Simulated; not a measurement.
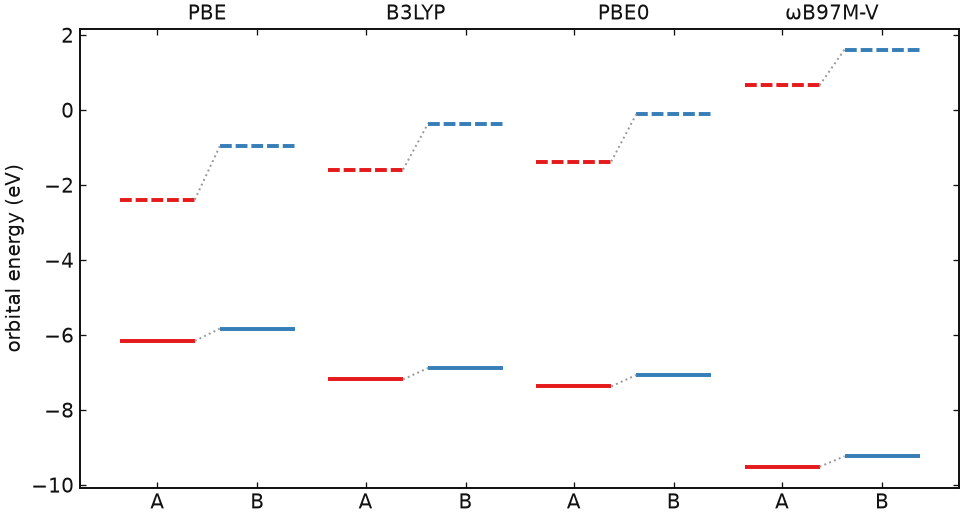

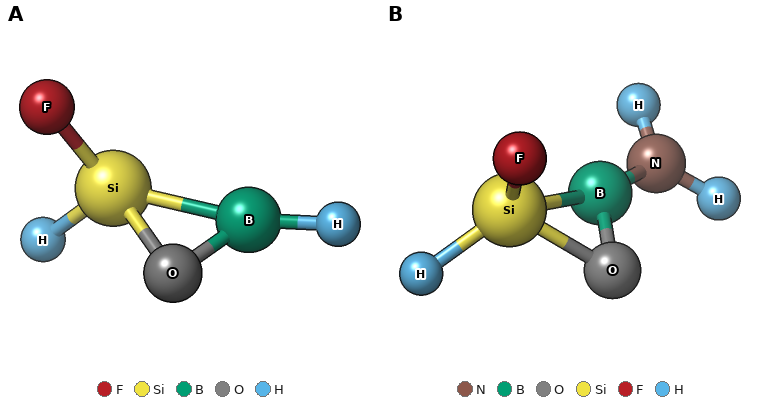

One change: A, BSiH₂OF (SMILES F[Si@H]1BO1), becomes B, BSiNH₃OF (SMILES NB1O[Si@H]1F). H on B is replaced by NH₂. HOMO (solid) and LUMO (dashed) computed in def2-TZVPP at PBE0-D4/def2-TZVP geometries, both minima by their frequencies, gas phase. Empty levels above zero depend strongly on the basis.

Question: What does the change do to HOMO and LUMO?

Answer: PBE: the HOMO rises by 0.33 eV, the LUMO rises by 1.43 eV, and the separation goes from 3.77 to 4.87 eV. B3LYP: the HOMO rises by 0.30 eV, the LUMO rises by 1.23 eV, and the separation goes from 5.60 to 6.52 eV. PBE0: the HOMO rises by 0.30 eV, the LUMO rises by 1.27 eV, and the separation goes from 6.00 to 6.96 eV. ωB97M-V: the HOMO rises by 0.28 eV, the LUMO rises by 0.96 eV, and the separation goes from 10.18 to 10.85 eV.

Question: Do the functionals agree on the effect?

Answer: They agree on the direction for both levels; the HOMO shift lies between 0.28 and 0.33 eV and the LUMO shift between 0.96 and 1.43 eV, while the separations themselves differ by up to 6.4 eV between functionals.
